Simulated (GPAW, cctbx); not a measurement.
## Co2Sn2Rh: deformation density and structure factors from DFT

Aim: compute the bonding part of the density of Co2Sn2Rh, find which reflections carry it, and see how it biases an ordinary refinement.

The cell comes from substitution in a known structure type and wasn't matched to any measured phase. All numbers below are calculated.

### 1. Relax the structure

The density hangs on the geometry, so cell and atoms are relaxed first, with the symmetry held. The cutoff is set higher than for the density because stress converges slowly with plane waves.

Settings: GPAW 26.7.0, PBE, 570 eV, 5×5×5 k-points, Fermi–Dirac width 0.1 eV, spin-polarised, BFGS to 0.03 eV/Å.

```text
cell
1.0
     0.000000000   -4.035000000    0.000000000
     4.035000000    0.000000000    0.000000000
    -2.017500000    2.017500000    5.013500000
Sn Rh Co
2 1 2
Direct
0.374700000 0.374700000 0.749400000
0.625300000 0.625300000 0.250600000
0.000000000 0.000000000 0.000000000
0.750000000 0.250000000 0.500000000
0.250000000 0.750000000 0.500000000
```

```console
$ OMP_NUM_THREADS=1 mpirun -n 4 gpaw python run.py > gpaw.log
```

```text
BFGS:    0      -29.200684        2.368245
BFGS:    1      -29.288321        2.125527
BFGS:    2      -29.562972        1.249134
BFGS:    3      -29.704602        0.606839
...
BFGS:   17      -31.268130        0.228739
BFGS:   18      -31.279723        0.035681
BFGS:   19      -31.280438        0.011620
cell  3.2666 3.2666 7.9940  101.79 101.79 90.00
volume 81.665 A^3, largest force 0.008 eV/A, largest stress 0.04 GPa
```

The cell moved far, while the k-mesh and basis were chosen for the start, so the final shape may be somewhat biased.

After 19 steps the volume has changed by 0.0 % and the energy by -2.080 eV; the largest stress left is 0.04 GPa. It took 21 min on 4 cores of Arm Neoverse V2 (shared host), peak memory 2.3 GiB.

Relaxed structure: I4/mmm (no. 139), a = 3.2666 Å, b = 3.2666 Å, c = 15.3060 Å, α = 90.00°, β = 90.00°, γ = 90.00°.

```csv
atom,mult.,x,y,z
Sn1,4,0,0,0.3897
Rh1,2,0,0,0
Co1,4,0,1/2,1/4
```

### 2. The all-electron density

X-rays see the whole electron density, so the PAW density is rebuilt with its core regions. Subtracting spherical free atoms from the same code cancels the cores and leaves the deformation density Δρ, the part due to bonding.

Settings: PBE, 450 eV, 7×7×7 k-points, Fermi–Dirac width 0.1 eV, spin-polarised; primitive cell of 5 atoms.

```console
$ OMP_NUM_THREADS=1 mpirun -n 4 gpaw python run.py > gpaw.log
```

```text
|iter:   1|       0s |  -36.284901 | +0.21 |       |  +4.0074|
|iter:   2|       8s |  -32.430181 | -0.98 | -0.75 |  +3.8369|
|iter:   3|      15s |  -31.447621 | -2.10 | -1.18 |  +3.8418|
...
|iter:  15|     105s |  -31.106140c| -6.72 | -3.92 |  +2.9562|
|iter:  16|     113s |  -31.106087c| -7.03 | -4.05c|  +2.9565|
|iter:  17|     120s |  -31.106095c| -7.56c| -4.27c|  +2.9560|
```

```text
gpts.py:43: UserWarning: Initial realspace grid (16,16,40) inconsistent with symmetries.
gpts.py:43: UserWarning: Initial realspace grid (16,16,40) inconsistent with symmetries.
gpts.py:43: UserWarning: Initial realspace grid (16,16,40) inconsistent with symmetries.
gpts.py:43: UserWarning: Initial realspace grid (16,16,40) inconsistent with symmetries.
gpts.py:70: UserWarning: Using symmetrized grid: (40,40,40).
gpts.py:70: UserWarning: Using symmetrized grid: (40,40,40).
gpts.py:70: UserWarning: Using symmetrized grid: (40,40,40).
gpts.py:70: UserWarning: Using symmetrized grid: (40,40,40).
grid (80, 80, 80)  electrons 199.000  moved by bonding 0.891 e
deformation density beyond 0.5 A of the nuclei: max 0.241, min -0.149 e/A^3
atom        x       y       z   Voronoi charge  moment
Sn1    0.3897  0.3897  0.7794      0.206      -0.00
Sn2    0.6103  0.6103  0.2206      0.206      -0.00
Rh3    0.0000  0.0000  0.0000     -0.137       0.07
Co4    0.7500  0.2500  0.5000     -0.138       1.44
Co5    0.2500  0.7500  0.5000     -0.138       1.44
mean inner potential of superposed free atoms 25.751 V
total magnetic moment 2.956 muB
```

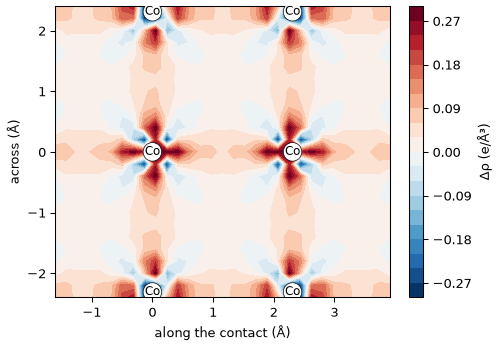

Deformation density in a plane through the shortest contact of the Co atom at the origin; red gains electrons, blue loses them.

Co gains most (-0.14 e) and Sn loses most (+0.21 e), which isn't the order of electronegativity: valence and coordination count too, and Voronoi cells cut space at the midplane whatever the atoms' sizes. Along the shortest contact from the Co atom at the map's origin, Co–Co at 2.31 Å, Δρ is +0.05 e/Å³ at the midpoint; the highest value on the line, +0.23, lies at the edge of the range, 0.5 Å from Co, and is an atomic rather than a bond feature: a modest build-up. At the midpoints of other shortest contacts it is +0.02 (Sn–Co, 2.69 Å), +0.03 (Sn–Rh, 2.86 Å), 0.00 (Sn–Sn, 3.27 Å) and +0.02 (Rh–Rh, 3.27 Å) e/Å³. Point values carry grid noise of about 0.01 e/Å³. The cell's moment is 2.96 μB; the largest inside an atomic sphere is 1.44 μB. The run needed 17 iterations, 2.4 min.

### 3. Structure factors

The Fourier components of Δρ, added to those of the free atoms, give the static X-ray structure factors; the Mott–Bethe relation turns them into the Fourier components V of the potential that fast electrons feel.

```text
static structure factors of the conventional cell: F in electrons, V (Mott-Bethe) in volts
   h  k  l      d  |F| table  |F| free   |F| DFT   change   |V| free  |V| DFT  change %
   0  0  2  7.6530    18.821    18.740    18.357   -0.383     0.033    0.663   1879.5
   0  0  4  3.8265     8.749     8.663     9.844    1.182     1.171    0.686    -41.5
   1  0  1  3.1947    54.782    54.923    54.743   -0.180     2.563    2.614      2.0
   1  0  3  2.7510   154.842   154.734   154.622   -0.112     6.918    6.942      0.3
   0  0  6  2.5510    97.695    97.501    97.858    0.358     4.714    4.649     -1.4
   1  1  0  2.3098   145.580   145.842   145.185   -0.657     5.414    5.512      1.8
   1  0  5  2.2337   217.071   216.936   216.356   -0.580     8.780    8.861      0.9
   1  1  2  2.2113   178.451   177.922   177.796   -0.127     7.800    7.817      0.2
   1  1  4  1.9775   150.009   149.561   149.739    0.178     6.028    6.008     -0.3
   0  0  8  1.9132   250.141   249.572   248.848   -0.724     9.883    9.957      0.8
   1  0  7  1.8171    43.937    43.904    43.705   -0.199     1.714    1.733      1.1
   1  1  6  1.7122    59.874    59.480    59.323   -0.157     2.732    2.745      0.5
   2  0  0  1.6333   268.715   268.237   268.216   -0.021     9.715    9.716      0.0
   2  0  2  1.5973    16.029    16.372    16.339   -0.033     0.171    0.173      1.4
```

The largest X-ray change is +1.18 e on 004, 13.6 % of |F|. For electrons V goes as (Z − F)/g², so a change of F counts against Z − F, which is small at low angle and wherever the atoms' terms cancel: |V| of 004 moves by -41.5 % (1.17 to 0.69 V) against +13.6 % in |F|. The last three rows change by 0.16 e or less, against 1.18 e at the top: the effect is concentrated at low angle. The tabulated Hartree–Fock atoms differ from the free DFT atoms by up to 0.57 e, so the choice of reference atom matters too.

### 4. How cheap can the run be?

Cutoff and k-mesh: one is changed at a time, to find what the result needs.

```
         run  ΔF 004 (e)  ΔF 008 (e)  ΔF 110 (e)  q(Co) (e)  moved (e)     time
450 eV 7×7×7      +1.182      -0.724      -0.657     -0.138      0.891  2.4 min
250 eV 7×7×7      +1.179      -0.712      -0.675     -0.135      1.016     63 s
350 eV 7×7×7      +1.167      -0.741      -0.644     -0.136      0.909  1.8 min
750 eV 7×7×7      +1.185      -0.720      -0.666     -0.137      0.891  7.7 min
450 eV 2×2×2      +1.016      -0.785      -0.626     -0.122      0.823     36 s
450 eV 4×4×4      +1.226      -0.719      -0.669     -0.142      0.864     57 s
```

Within 0.02 e of the base on all three: 250 eV 7×7×7, 350 eV 7×7×7 and 750 eV 7×7×7; the cheapest takes 0.43 of the base's time. The largest error, 0.166 e, comes with 450 eV 2×2×2. The moved charge is off by up to 14 % among these runs. Times are from shared hosts.

### 5. Refining ordinary atoms against data with bonding

Routine crystallography fits spherical atoms. To see the bias, intensities are simulated from tabulated atoms plus the DFT change ΔF, so that bonding alone can misfit (2770 reflections of the full sphere, merged to the counts below, to 0.5 Å, 1 % proportional noise plus counting noise, assumed isotropic U as listed, Δρ smeared by the mean U) and refined with cctbx over different ranges.

| range | data | R1 | GooF | U Sn1 (true 0.0073) | U Rh1 (true 0.0076) | U Co1 (true 0.0091) | largest shift (Å) | Δρ max, min (e/Å³) |
| --- | --- | --- | --- | --- | --- | --- | --- | --- |
| all data | 252 | 0.0034 | 0.98 | 0.0073 | 0.0076 | 0.0091 | 0.0000 | 0.44, -0.23 |
| low resolution, d > 0.84 | 64 | 0.0033 | 1.10 | 0.0073 | 0.0076 | 0.0092 | 0.0002 | 0.19, -0.11 |
| high order, d < 0.75 | 163 | 0.0036 | 0.92 | 0.0073 | 0.0076 | 0.0091 | 0.0000 | 0.31, -0.19 |
| occupancies free, d > 0.7 | 105 | 0.0032 | 1.07 | 0.0073 | 0.0076 | 0.0091 | 0.0000 | 0.32, -0.15 |

With all data GooF is 0.98, so at this noise the bonding hardly shows; the top residual peak lies 0.59 Å from Rh and 2.56 Å from Sn. No U is off by more than 3 s.u. at low resolution. With Sn1 held at 1 and the scale free, the other occupancies refine to Rh1 1.000(0.001) and Co1 1.001(0.002), within three s.u. of full.

### 6. Answer

Bonding moves 0.89 e in the primitive cell of Co2Sn2Rh and changes the structure factors of the conventional cell in the table above by at most 1.18 e (004, 13.6 %). The shortest bond, Co–Co, has Δρ = +0.05 e/Å³ at its midpoint. Within 0.02 e of the base on all three: 250 eV 7×7×7, 350 eV 7×7×7 and 750 eV 7×7×7; the cheapest takes 0.43 of the base's time. The largest error, 0.166 e, comes with 450 eV 2×2×2. The moved charge is off by up to 14 % among these runs. With all data GooF is 0.98, so at this noise the bonding hardly shows. Limits: static density, frozen cores, no spin–orbit coupling; a ferromagnetic start is the only order tried, and the real ground state may be antiferromagnetic or insulating.

[Outputs are excerpts: Python notices, other lines and further rows are left out; steps that failed or that the build refused (PBEsol, TPSS) are not shown.]

[Logs are printed without paths, hosts, clocks, repeated set-up lines and the standing remarks that a program may print on its own settings, such as how far it seeks lower states.]
